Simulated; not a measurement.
# Ag2B3: candidate structures, part 3 of 4

Aim: relax 2 candidate structures of Ag2B3 by the same steps and rank them by energy.

DFT PBE, scalar-relativistic, plane waves, PAW.

**6. Rough relaxation on the coarse mesh (candidate B)**

File input.yaml:

```yaml
crystal:
  lattice:
    - [3.4889081458, 0.0, 0.0]
    - [-1.7444540729, 3.0214830857, 0.0]
    - [0.0, 0.0, 5.4281743486]
  atoms:
    - { symbol: Ag, position: [0.3333333333, 0.6666666667, 0.245] }
    - { symbol: Ag, position: [0.6666666667, 0.3333333333, 0.755] }
    - { symbol: B, position: [0.0, 0.0, 0.0] }
    - { symbol: B, position: [0.3333333333, 0.6666666667, 0.645] }
    - { symbol: B, position: [0.6666666667, 0.3333333333, 0.355] }
basis:
  ecutwfc: 420
kpoints:
  mp_grid: { grid: [6, 6, 4] }
hamiltonian:
  xc: pbe
scf:
  occupations: { method: gaussian, width: 0.1 }
  lower_state_search: "off"
output:
  forces: true
  stress: true
  eigenvalues: true
relax:
  adjacent_minimum: "off"
  f_tol: 0.04
  max_steps: 70
  cell: { stress_tol: 0.4 }
```

Command:

```
> dft run input.yaml --threads 1 --pin off --max-ram 2560MiB --backend cpu --events-out ev --progress --plain --runs-dir out
```

Standard output:

```text
Warning: RAYON_NUM_THREADS=1 ignored (pool sized by the plan → 1); use --threads N
Engine: dft, aarch64-unknown-linux-gnu
Pseudopotentials: kind: paw
Pseudopotential: Ag, paw, valence charge 19, recommended cutoff 420 eV (normal), Ag.paw
Pseudopotential: B, paw, valence charge 3, recommended cutoff 420 eV (normal), B.paw
Functional definition: PBE
  parameter kappa = 0.804
  parameter beta = 0.06672455060314922
  exchange = pbe_x(kappa = kappa, mu = beta*pi^2/3)
  correlation = pbe_c(beta = beta)
Crystal: 5 atoms, lattice volume = 57.222 Å³
Basis set: ecut = 420 eV, 1105 PW (Γ), exchange–correlation on 48×48×80 points (8 copies of the dense FFT grid, shifted against one another)
Bands: 29, of which v1, the nominal top of the filled ones, is band 24 counted from 1 (23 counted from 0)
Symmetry: 12 space group operations
Space group: P-3m1 (ITA 164), of the structure as read, at distance tolerance 3.9e-5 Å
k-points: 24 of 144
Non-local potential: Ag, projectors of the file, l = 0: 3, l = 1: 2, l = 2: 2, l = 3: 1
Non-local potential: B, projectors of the file, l = 0: 2, l = 1: 2, l = 2: 1
PAW form: soft (Blöchl's): semilocal exchange-correlation on the pseudo side does not see the compensation charge
PAW one-centre angular grid: Ag, 590 points (default); XC on 64 Gauss nodes
PAW one-centre angular grid: B, 110 points (default); XC on 64 Gauss nodes
Initial density: superposition of atomic densities (neutral atoms: chi_scale 0, normalization atom), corrected by the library's trained network
Initial wavefunctions: pseudopotential atomic-orbital guess
Functional: x = pbe(κ = 0.804, μ = 0.2195149727645171), c = pbe(β = 0.06672455060314922)
SCF iter   1: F=—  HF=-15640.291053 eV  |F-HF|=—  |Δ(HF+E_count)|=         —  Δρ=5.94e-3  dr2=1.28e-2  ethr=1.77e-3  ⟨swp⟩=5.4  Hψ=2556  notcnv=0
preconditioner: auto → Resta (q_TF=auto, 2.640 Å⁻¹)  ε∞=10.3  [insulator: Δε(μ)=0.255 eV  Ē_g=8.947 eV  σ=0.100 eV  W_gap=0.84  n_scr=22 (ndim 8)  ℏωp=27.3 eV  f_vac=0.007  D(μ)=0.80/eV (n_scr^D=2)  ε∞_Penn≈10.3]
SCF iter   2: F=—  HF=-15640.290057 eV  |F-HF|=—  |Δ(HF+E_count)|=   9.96e-4  Δρ=2.93e-3  dr2=3.00e-3  ethr=2.72e-5  ⟨swp⟩=2.2  Hψ=1194  notcnv=0
SCF iter   3: F=—  HF=-15640.290085 eV  |F-HF|=—  |Δ(HF+E_count)|=   2.81e-5  Δρ=9.94e-4  dr2=5.53e-4  ethr=6.38e-6  ⟨swp⟩=2.6  Hψ=1043  notcnv=0
SCF iter   4: F=—  HF=-15640.290114 eV  |F-HF|=—  |Δ(HF+E_count)|=   2.87e-5  Δρ=2.99e-4  dr2=6.27e-5  ethr=1.18e-6  ⟨swp⟩=2.0  Hψ=1013  notcnv=0
SCF iter   5: F=—  HF=-15640.290130 eV  |F-HF|=—  |Δ(HF+E_count)|=   1.63e-5  Δρ=1.31e-4  dr2=1.84e-5  ethr=1.33e-7  ⟨swp⟩=2.0  Hψ=1023  notcnv=0
SCF iter   6: F=—  HF=-15640.290135 eV  |F-HF|=—  |Δ(HF+E_count)|=   4.32e-6  Δρ=4.18e-5  dr2=8.27e-7  ethr=3.92e-8  ⟨swp⟩=2.0  Hψ=1023  notcnv=0
SCF iter   7: F=-15640.290136 eV  HF=-15640.290135 eV  |F-HF|=2.12e-8  |Δ(HF+E_count)|=   9.43e-7  Δρ=9.52e-6  dr2=4.42e-8  ethr=2.13e-10  ⟨swp⟩=5.4  Hψ=2893  notcnv=0
SCF 1 converged in 7 iterations: F = -15640.290136 eV  dr2 = 4.42e-8
relax step   1: F+E_penalty+E_count = -15640.29013550 eV  Δ(F+E_penalty+E_count) = +0.000e0 eV  max|allowed force component| = 2.082e0 eV/Å  Δτ_max = 0.0000 Å  P = +16.512 GPa  Ω = 57.222 Å³  (7 SCF iters, dr2 threshold 1.00e-7 eV, accepted)
Crystal: 5 atoms, lattice volume = 59.879 Å³
Basis set: ecut = 420 eV, 1145 PW (Γ), exchange–correlation on 48×48×80 points (8 copies of the dense FFT grid, shifted against one another)
Initial density: handed on by an earlier stage of this run
Initial wavefunctions: those handed on with the density
iter 1 solved again at ethr=5.87e-4 eV; its pass at ethr=3.10e-3 eV (dr2=2.76e-1 eV) is discarded
SCF iter   1: F=—  HF=-15640.960375 eV  |F-HF|=—  |Δ(HF+E_count)|=         —  Δρ=2.02e-2  dr2=2.77e-1  ethr=5.87e-4  ⟨swp⟩=1.0  Hψ=3374  notcnv=0
preconditioner: auto → LDOS  [metal: Δε(μ)=0.059 eV  Ē_g=8.769 eV  σ=0.100 eV  W_gap=0.30  n_scr=22 (ndim 8)  ℏωp=26.7 eV  f_vac=0.010  D(μ)=1.94/eV (n_scr^D=22)  β→1.0]
SCF iter   2: F=—  HF=-15640.938146 eV  |F-HF|=—  |Δ(HF+E_count)|=   2.22e-2  Δρ=1.72e-2  dr2=2.29e-1  ethr=5.87e-4  ⟨swp⟩=2.2  Hψ=1225  notcnv=0
preconditioner: auto → Kerker (q_TF=auto, 2.620 Å⁻¹)  [metal: Δε(μ)=0.045 eV  Ē_g=8.530 eV  σ=0.100 eV  W_gap=0.24  n_scr=22 (ndim 8)  ℏωp=26.7 eV  f_vac=0.009  D(μ)=2.25/eV (n_scr^D=22)  β→0.5]
SCF iter   3: F=—  HF=-15640.884892 eV  |F-HF|=—  |Δ(HF+E_count)|=   5.33e-2  Δρ=4.06e-3  dr2=1.06e-2  ethr=4.86e-4  ⟨swp⟩=2.0  Hψ=1268  notcnv=0  defer=23
SCF iter   4: F=—  HF=-15640.882672 eV  |F-HF|=—  |Δ(HF+E_count)|=   2.22e-3  Δρ=8.69e-4  dr2=4.18e-4  ethr=2.26e-5  ⟨swp⟩=2.0  Hψ=1021  notcnv=0  defer=23
SCF iter   5: F=—  HF=-15640.882630 eV  |F-HF|=—  |Δ(HF+E_count)|=   4.26e-5  Δρ=2.37e-4  dr2=3.18e-5  ethr=8.88e-7  ⟨swp⟩=2.5  Hψ=1137  notcnv=0  defer=23
SCF iter   6: F=—  HF=-15640.882630 eV  |F-HF|=—  |Δ(HF+E_count)|=   4.17e-7  Δρ=6.06e-5  dr2=2.83e-6  ethr=6.76e-8  ⟨swp⟩=2.0  Hψ=1028  notcnv=0  defer=23
SCF iter   7: F=-15640.882631 eV  HF=-15640.882631 eV  |F-HF|=8.19e-8  |Δ(HF+E_count)|=   6.48e-7  Δρ=1.62e-5  dr2=1.53e-7  ethr=1.06e-9  ⟨swp⟩=7.3  Hψ=2932  notcnv=0
SCF 2 converged in 7 iterations: F = -15640.882631 eV  dr2 = 1.53e-7
relax step   2: F+E_penalty+E_count = -15640.88263087 eV  Δ(F+E_penalty+E_count) = -5.925e-1 eV  max|allowed force component| = 1.072e0 eV/Å  Δτ_max = 0.1002 Å  P = +4.206 GPa  Ω = 59.879 Å³  energy of the carried Pulay correction = -2.573e-3 eV  (7 SCF iters, dr2 threshold 5.00e-7 eV, accepted)
Crystal: 5 atoms, lattice volume = 59.564 Å³
iter 1 solved again at ethr=4.66e-4 eV; its pass at ethr=3.10e-3 eV (dr2=2.19e-1 eV) is discarded
SCF iter   1: F=—  HF=-15641.255256 eV  |F-HF|=—  |Δ(HF+E_count)|=         —  Δρ=2.07e-2  dr2=2.17e-1  ethr=4.66e-4  ⟨swp⟩=1.0  Hψ=3481  notcnv=0
preconditioner: auto → LDOS  [metal: Δε(μ)=0.046 eV  Ē_g=8.674 eV  σ=0.100 eV  W_gap=0.25  n_scr=22 (ndim 8)  ℏωp=26.8 eV  f_vac=0.011  D(μ)=1.99/eV (n_scr^D=22)  β→1.0]
SCF iter   2: F=—  HF=-15641.274447 eV  |F-HF|=—  |Δ(HF+E_count)|=   1.92e-2  Δρ=1.70e-2  dr2=3.16e-1  ethr=4.62e-4  ⟨swp⟩=2.0  Hψ=1345  notcnv=0
SCF iter   3: F=—  HF=-15641.191439 eV  |F-HF|=—  |Δ(HF+E_count)|=   8.30e-2  Δρ=2.69e-3  dr2=4.31e-3  ethr=4.62e-4  ⟨swp⟩=2.0  Hψ=1213  notcnv=0  defer=3
SCF iter   4: F=—  HF=-15641.191046 eV  |F-HF|=—  |Δ(HF+E_count)|=   3.93e-4  Δρ=1.29e-3  dr2=7.71e-4  ethr=9.17e-6  ⟨swp⟩=2.3  Hψ=1187  notcnv=0  defer=3
SCF iter   5: F=—  HF=-15641.190847 eV  |F-HF|=—  |Δ(HF+E_count)|=   1.99e-4  Δρ=2.05e-4  dr2=1.89e-5  ethr=1.64e-6  ⟨swp⟩=2.8  Hψ=1398  notcnv=0  defer=3
SCF iter   6: F=—  HF=-15641.190873 eV  |F-HF|=—  |Δ(HF+E_count)|=   2.59e-5  Δρ=3.35e-5  dr2=3.21e-7  ethr=1.06e-9  ⟨swp⟩=4.8  Hψ=3041  notcnv=0
SCF iter   7: F=-15641.190873 eV  HF=-15641.190873 eV  |F-HF|=3.19e-9  |Δ(HF+E_count)|=   1.28e-7  Δρ=3.93e-6  dr2=4.53e-9  ethr=6.82e-10  ⟨swp⟩=2.0  Hψ=2372  notcnv=0
SCF 3 converged in 7 iterations: F = -15641.190873 eV  dr2 = 4.53e-9
relax step   3: F+E_penalty+E_count = -15641.19087331 eV  Δ(F+E_penalty+E_count) = -3.082e-1 eV  max|allowed force component| = 8.729e-1 eV/Å  Δτ_max = 0.1684 Å  P = +1.496 GPa  Ω = 59.564 Å³  energy of the carried Pulay correction = -2.274e-3 eV  (7 SCF iters, dr2 threshold 5.00e-7 eV, accepted)
[... from here on, the SCF cycles and remarks between the steps are left out ...]
relax step   4: F+E_penalty+E_count = -15641.56781145 eV  Δ(F+E_penalty+E_count) = -3.769e-1 eV  max|allowed force component| = 1.176e0 eV/Å  Δτ_max = 0.1734 Å  P = -1.868 GPa  Ω = 60.763 Å³  energy of the carried Pulay correction = -3.403e-3 eV  (7 SCF iters, dr2 threshold 5.00e-7 eV, accepted)
relax step   5: F+E_penalty+E_count = -15642.26506140 eV  Δ(F+E_penalty+E_count) = -6.972e-1 eV  max|allowed force component| = 8.090e-1 eV/Å  Δτ_max = 0.1875 Å  P = -2.917 GPa  Ω = 61.640 Å³  energy of the carried Pulay correction = -4.215e-3 eV  (7 SCF iters, dr2 threshold 5.00e-7 eV, accepted)
relax step   6: F+E_penalty+E_count = -15642.89660410 eV  Δ(F+E_penalty+E_count) = -6.315e-1 eV  max|allowed force component| = 3.974e-1 eV/Å  Δτ_max = 0.1266 Å  P = -2.165 GPa  Ω = 61.638 Å³  energy of the carried Pulay correction = -4.213e-3 eV  (7 SCF iters, dr2 threshold 5.00e-7 eV, accepted)
relax step   7: F+E_penalty+E_count = -15643.34974529 eV  Δ(F+E_penalty+E_count) = -4.531e-1 eV  max|allowed force component| = 7.245e-2 eV/Å  Δτ_max = 0.0677 Å  P = -0.428 GPa  Ω = 60.854 Å³  energy of the carried Pulay correction = -3.488e-3 eV  (6 SCF iters, dr2 threshold 5.00e-7 eV, accepted)
relax step   8: F+E_penalty+E_count = -15643.72118404 eV  Δ(F+E_penalty+E_count) = -3.714e-1 eV  max|allowed force component| = 2.875e-1 eV/Å  Δτ_max = 0.0351 Å  P = -0.942 GPa  Ω = 60.217 Å³  energy of the carried Pulay correction = -2.892e-3 eV  (6 SCF iters, dr2 threshold 5.00e-7 eV, accepted)
relax step   9: F+E_penalty+E_count = -15644.01372429 eV  Δ(F+E_penalty+E_count) = -2.925e-1 eV  max|allowed force component| = 4.353e-1 eV/Å  Δτ_max = 0.0512 Å  P = +2.266 GPa  Ω = 58.662 Å³  energy of the carried Pulay correction = -1.409e-3 eV  (7 SCF iters, dr2 threshold 5.00e-7 eV, accepted)
relax step  10: F+E_penalty+E_count = -15644.17463506 eV  Δ(F+E_penalty+E_count) = -1.609e-1 eV  max|allowed force component| = 4.839e-1 eV/Å  Δτ_max = 0.0384 Å  P = -3.493 GPa  Ω = 58.841 Å³  energy of the carried Pulay correction = -1.581e-3 eV  (6 SCF iters, dr2 threshold 5.00e-7 eV, accepted)
relax step  11: F+E_penalty+E_count = -15644.15553260 eV  Δ(F+E_penalty+E_count) = +1.910e-2 eV  max|allowed force component| = 7.354e-2 eV/Å  Δτ_max = 0.0509 Å  P = +2.293 GPa  Ω = 55.344 Å³  energy of the carried Pulay correction = +1.892e-3 eV  (7 SCF iters, dr2 threshold 5.00e-7 eV, rejected (line search))
relax step  12: F+E_penalty+E_count = -15644.22808226 eV  Δ(F+E_penalty+E_count) = -5.345e-2 eV  max|allowed force component| = 4.551e-2 eV/Å  Δτ_max = 0.0325 Å  P = +0.373 GPa  Ω = 56.800 Å³  energy of the carried Pulay correction = +4.193e-4 eV  (8 SCF iters, accepted)
relax step  13: F+E_penalty+E_count = -15644.22961651 eV  Δ(F+E_penalty+E_count) = -1.534e-3 eV  max|allowed force component| = 2.537e-2 eV/Å  Δτ_max = 0.0097 Å  P = -0.171 GPa  Ω = 57.243 Å³  energy of the carried Pulay correction = -2.041e-5 eV  (6 SCF iters, dr2 threshold 5.00e-7 eV, accepted)
relax step  14: F+E_penalty+E_count = -15644.47483291 eV  Δ(F+E_penalty+E_count) = -2.452e-1 eV  max|allowed force component| = 5.075e-2 eV/Å  Δτ_max = 0.0000 Å  P = +4.548 GPa  Ω = 57.243 Å³  stress off target by 1.34e1 GPa  SCF on the basis re-selected at this cell (its energy is not comparable with the rows above)  (7 SCF iters)
relax step  15: F+E_penalty+E_count = -15644.57938476 eV  Δ(F+E_penalty+E_count) = -1.046e-1 eV  max|allowed force component| = 1.000e-1 eV/Å  Δτ_max = 0.0157 Å  P = +1.881 GPa  Ω = 58.269 Å³  energy of the carried Pulay correction = -1.141e-3 eV  (7 SCF iters, dr2 threshold 5.00e-7 eV, accepted)
relax step  16: F+E_penalty+E_count = -15644.66639949 eV  Δ(F+E_penalty+E_count) = -8.701e-2 eV  max|allowed force component| = 2.844e-3 eV/Å  Δτ_max = 0.0120 Å  P = -0.743 GPa  Ω = 59.215 Å³  energy of the carried Pulay correction = -2.316e-3 eV  (9 SCF iters, dr2 threshold 5.00e-7 eV, accepted)
relax step  17: F+E_penalty+E_count = -15644.68354398 eV  Δ(F+E_penalty+E_count) = -1.714e-2 eV  max|allowed force component| = 1.017e-1 eV/Å  Δτ_max = 0.0265 Å  P = +1.536 GPa  Ω = 58.366 Å³  energy of the carried Pulay correction = -1.363e-3 eV  (6 SCF iters, dr2 threshold 5.00e-7 eV, accepted)
relax step  18: F+E_penalty+E_count = -15644.69779586 eV  Δ(F+E_penalty+E_count) = -1.425e-2 eV  max|allowed force component| = 8.108e-3 eV/Å  Δτ_max = 0.0181 Å  P = -0.040 GPa  Ω = 59.011 Å³  energy of the carried Pulay correction = -2.101e-3 eV  (6 SCF iters, dr2 threshold 5.00e-7 eV, accepted)
relax step  19: F+E_penalty+E_count = -15644.70184509 eV  Δ(F+E_penalty+E_count) = -4.049e-3 eV  max|allowed force component| = 8.444e-3 eV/Å  Δτ_max = 0.0000 Å  P = -0.021 GPa  Ω = 59.011 Å³  stress off target by 4.72e-1 GPa  SCF on the basis re-selected at this cell (its energy is not comparable with the rows above)  (6 SCF iters)
relax step  20: F+E_penalty+E_count = -15644.70224970 eV  Δ(F+E_penalty+E_count) = -4.046e-4 eV  max|allowed force component| = 1.114e-3 eV/Å  Δτ_max = 0.0010 Å  P = +0.034 GPa  Ω = 59.019 Å³  energy of the carried Pulay correction = +6.255e-6 eV  (6 SCF iters, dr2 threshold 5.00e-7 eV, accepted)
iter 1 solved again at ethr=1.90e-8 eV; its pass at ethr=3.10e-3 eV (dr2=8.95e-6 eV) is discarded
SCF iter   1: F=—  HF=-15644.702240 eV  |F-HF|=—  |Δ(HF+E_count)|=         —  Δρ=1.19e-5  dr2=1.47e-8  ethr=1.90e-8  ⟨swp⟩=3.6  Hψ=4393  notcnv=0
preconditioner: auto → Kerker (q_TF=auto, 2.627 Å⁻¹)  [metal: Δε(μ)=0.018 eV  Ē_g=8.973 eV  σ=0.100 eV  W_gap=0.10  n_scr=24 (ndim 8)  ℏωp=26.9 eV  f_vac=0.000  D(μ)=3.12/eV (n_scr^D=36)]
SCF iter   2: F=—  HF=-15644.702242 eV  |F-HF|=—  |Δ(HF+E_count)|=   2.53e-6  Δρ=6.38e-6  dr2=5.53e-9  ethr=3.13e-11  ⟨swp⟩=2.1  Hψ=1235  notcnv=0
iter 3 did not close the SCF: its close was put off for the readings that it lacked (scf_convergence_deferred on its scf_iter line)
SCF iter   3: F=-15644.702242 eV  HF=-15644.702242 eV  |F-HF|=1.09e-11  |Δ(HF+E_count)|=   1.69e-8  Δρ=6.32e-7  dr2=2.48e-10  ethr=1.18e-11  ⟨swp⟩=2.0  Hψ=1064  notcnv=0
iter 4 did not close the SCF: its close was put off for the readings that it lacked (scf_convergence_deferred on its scf_iter line)
SCF iter   4: F=-15644.702242 eV  HF=-15644.702242 eV  |F-HF|=3.64e-12  |Δ(HF+E_count)|=  3.64e-11  Δρ=2.82e-7  dr2=6.43e-11  ethr=1.00e-12  ⟨swp⟩=1.0  Hψ=696  notcnv=0
iter 5 did not close the SCF: its close was put off for the readings that it lacked (scf_convergence_deferred on its scf_iter line)
SCF iter   5: F=-15644.702242 eV  HF=-15644.702242 eV  |F-HF|=3.64e-12  |Δ(HF+E_count)|=  3.64e-12  Δρ=9.88e-8  dr2=7.74e-12  ethr=1.00e-12  ⟨swp⟩=1.0  Hψ=696  notcnv=0
iter 6 did not close the SCF: its close was put off for the readings that it lacked (scf_convergence_deferred on its scf_iter line)
SCF iter   6: F=-15644.702242 eV  HF=-15644.702242 eV  |F-HF|=3.64e-12  |Δ(HF+E_count)|=  3.64e-12  Δρ=4.34e-8  dr2=6.93e-13  ethr=1.00e-12  ⟨swp⟩=1.0  Hψ=696  notcnv=0
SCF iter   7: F=-15644.702242 eV  HF=-15644.702242 eV  |F-HF|=1.82e-12  |Δ(HF+E_count)|=  3.64e-12  Δρ=7.14e-9  dr2=2.89e-14  ethr=1.00e-12  ⟨swp⟩=1.3  Hψ=1597  notcnv=0
SCF 21 converged in 7 iterations: F = -15644.702242 eV  dr2 = 2.89e-14
relax step  21: F+E_penalty+E_count = -15644.70224240 eV  Δ(F+E_penalty+E_count) = +7.305e-6 eV  max|allowed force component| = 1.103e-3 eV/Å  Δτ_max = 0.0000 Å  P = +0.033 GPa  Ω = 59.019 Å³  stress off target by 7.75e-2 GPa  SCF on the basis re-selected at this cell (its energy is not comparable with the rows above)  (7 SCF iters)
basis re-selected at this cell: Δ(F+E_penalty+E_count) = +7.305e-6 eV, ΔP = -0.001 GPa vs the last step (what re-selecting the basis moved, of the pressure what is left beyond the Pulay correction that the steps carried, after the strain that the cell walked since its last selection, with what the two solves' SCF thresholds leave and, on support functions, any second-order correction that the steps lacked; it is no measure of the basis error at this ecutwfc). This SCF's stress stands 7.75e-2 GPa from its target on what of the cell is left free (relax.cell.stress_tol is 4.00e-1 GPa) and its largest allowed force component is 1.10e-3 eV/Å (relax.f_tol is 4.00e-2 eV/Å): within both
SCF converged after 7 iterations
Free energy (F): -15644.702242 eV
Harris-Foulkes:  -15644.702242 eV  (|F-HF|=1.82e-12)
Internal energy: -15644.686647 eV  (E = F + TS)
E sigma→0 (E₀):  -15644.694445 eV
Entropy (-TS):   -0.015595 eV (-3.119 meV/atom)
Fermi energy:    13.162557 eV
--- Per-component energies (eV) ---
  E_band       = -570.384995
  E_kinetic    = 1186.182882
  E_local      = -5771.419585  (includes V_loc(G=0)·N_el)
  E_nonlocal   = 195.123653
  E_hartree    = 2612.619520
  E_xc         = -463.006300
  E_vxc        = -580.273854  (∫ρ·V_xc dr)
  E_paw        = -8036.303139  (= ΣΔE_a)
  E_vpaw       = -825.237756  (= ΣTr[D̂ρ^β])
  E_aug_tail   = 0.000629  (compensation charges beyond the density's cutoff)
  E_ewald      = -5367.884307
  E_smearing   = -0.015595  (= −TS)
  E_closure    = 0.000000  (closes the sum)
  Σ components = -15644.702242   (vs F -15644.702242, Δ=0.00e0)
--- Forces (eV/Å), atoms counted from 1 ---
  atom   1  Ag     0.00000000    -0.00000000    -0.00089724
  atom   2  Ag     0.00000000     0.00000000     0.00089724
  atom   3  B      0.00000000     0.00000000     0.00000000
  atom   4  B     -0.00000000    -0.00000000    -0.00110336
  atom   5  B      0.00000000     0.00000000     0.00110336
  max |Σ_I F_I| component: 1.26e-30 eV/Å
--- Stress (GPa, compression-positive) ---
        0.010944      -0.000000       0.000000
        0.000000       0.010944      -0.000000
        0.000000      -0.000000       0.077463
  P = ⅓ Tr σ = 0.0331 GPa (0.331 kbar)
--- Band table (eV; the first three rows and the last of 24) ---
  k-point 0: bands = ["-79.3153", "-79.3151", "-42.8219", "-42.8160", "-42.7106", "-42.7106", "-42.7103", "-42.7103", "1.7448", "3.5851", "6.0460", "7.2551", "7.4560", "8.0098", "8.0098", "8.1760", "8.1760", "8.8103", "8.8103", "8.9125", "8.9125", "11.8302", "14.8351", "14.8351", "15.4485", "18.1876", "18.1876", "21.5107", "22.0962"]
  k-point 1: bands = ["-79.3153", "-79.3151", "-42.8219", "-42.8160", "-42.7106", "-42.7106", "-42.7103", "-42.7103", "1.8230", "3.3447", "6.2509", "7.2348", "7.7225", "8.0043", "8.0043", "8.1779", "8.1779", "8.8272", "8.8272", "8.9010", "8.9010", "11.0730", "14.8214", "14.8214", "16.3343", "18.2127", "18.2127", "20.7904", "22.0906"]
  k-point 2: bands = ["-79.3153", "-79.3151", "-42.8219", "-42.8161", "-42.7106", "-42.7106", "-42.7103", "-42.7103", "1.9206", "3.1118", "6.3983", "7.2269", "7.9990", "7.9990", "8.1325", "8.1797", "8.1797", "8.8559", "8.8559", "8.8778", "8.8778", "10.3152", "14.8077", "14.8077", "17.3115", "18.2377", "18.2377", "19.9273", "22.0850"]
  k-point 23: bands = ["-79.3069", "-79.3069", "-42.8070", "-42.8070", "-42.7734", "-42.7725", "-42.7720", "-42.7720", "5.7661", "6.2313", "6.2313", "7.2216", "7.6591", "7.7407", "7.7407", "8.0803", "8.0803", "8.2514", "9.2962", "9.2962", "9.9501", "12.1616", "12.5677", "12.5677", "15.2682", "15.2682", "15.3472", "19.0317", "19.0317"]
--- Relaxed structure (18 steps of the walk, 17 accepted, 3 SCFs on fresh bases) ---
  F+E_penalty+E_count = -15644.70224240 eV   max|allowed force component| = 1.103e-3 eV/Å   (the final SCF, on the basis selected at the relaxed cell)
  cell:  # Å, volume = 59.0186 Å³
    - [2.97407319054257, 0.0, -6.393621970877821e-34]
    - [-1.487036595271285, 2.575622935724103, 1.326415471084712e-33]
    - [-9.947437228731466e-34, 1.808624950678446e-33, 7.704692117324403]
  atoms:
    - { symbol: Ag, position: [0.33333333333333326, 0.6666666666666665, 0.20730908771040568] }
    - { symbol: Ag, position: [0.6666666666666665, 0.33333333333333326, 0.7926909122895942] }
    - { symbol: B, position: [-2.3942166920625885e-34, 4.7062261653159175e-34, 2.796304878952882e-20] }
    - { symbol: B, position: [0.33333333333333326, 0.6666666666666665, 0.5108015081907337] }
    - { symbol: B, position: [0.6666666666666665, 0.33333333333333326, 0.4891984918092663] }
```

It took 44 s on 1 thread of Arm Neoverse V2, shared host; peak memory 0.34 GiB.

Relaxation path:

```
step  E - E(step 1) (eV/cell)  largest force component (eV/Å)  pressure (GPa)  volume (Å³)
   1                   0.0000                          2.0821           16.51        57.22
   2                  -0.5925                          1.0722            4.21        59.88
   3                  -0.9007                          0.8729            1.50        59.56
   4                  -1.2777                          1.1760           -1.87        60.76
   5                  -1.9749                          0.8090           -2.92        61.64
   6                  -2.6065                          0.3974           -2.16        61.64
   7                  -3.0596                          0.0724           -0.43        60.85
   8                  -3.4310                          0.2875           -0.94        60.22
   9                  -3.7236                          0.4353            2.27        58.66
  10                  -3.8845                          0.4839           -3.49        58.84
  11                  -3.8654                          0.0735            2.29        55.34
  12                  -3.9379                          0.0455            0.37        56.80
  13                  -3.9395                          0.0254           -0.17        57.24
  14                  -4.1847                          0.0508            4.55        57.24
  15                  -4.2892                          0.1000            1.88        58.27
  16                  -4.3763                          0.0028           -0.74        59.22
  17                  -4.3934                          0.1017            1.54        58.37
  18                  -4.4077                          0.0081           -0.04        59.01
  19                  -4.4117                          0.0084           -0.02        59.01
  20                  -4.4121                          0.0011            0.03        59.02
  21                  -4.4121                          0.0011            0.03        59.02
```

Step 1 is the start. Steps 14, 19, 21 each repeat the geometry before them on a plane-wave basis chosen anew, so the energy can jump there without any move. Step 11 was tried and not accepted.

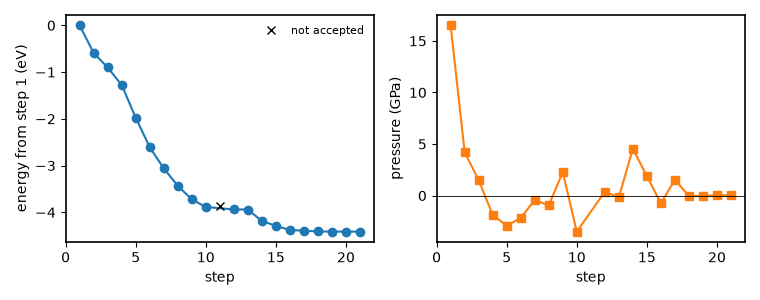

Energy and pressure along the relaxation.

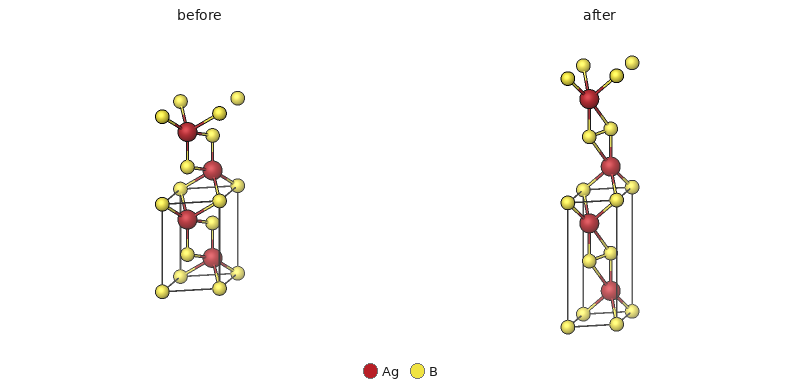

The structure before (left) and after (right) the relaxation, drawn at the same scale.

|  | before | after | change |
| --- | --- | --- | --- |
| a (Å) | 3.489 | 2.974 | -14.8 % |
| b (Å) | 3.489 | 2.974 | -14.8 % |
| c (Å) | 5.428 | 7.705 | +41.9 % |
| volume (Å³/atom) | 11.44 | 11.80 | +3.1 % |
| shortest distance (Å) | 2.101 | 1.725 | -17.9 % |
| space group (0.01 Å) | P-3m1 | P-3m1 | same |

Forces and stress were held to the start's 12 operations: a distortion of lower symmetry was not tested.

(Continued in part 4 of 4.)
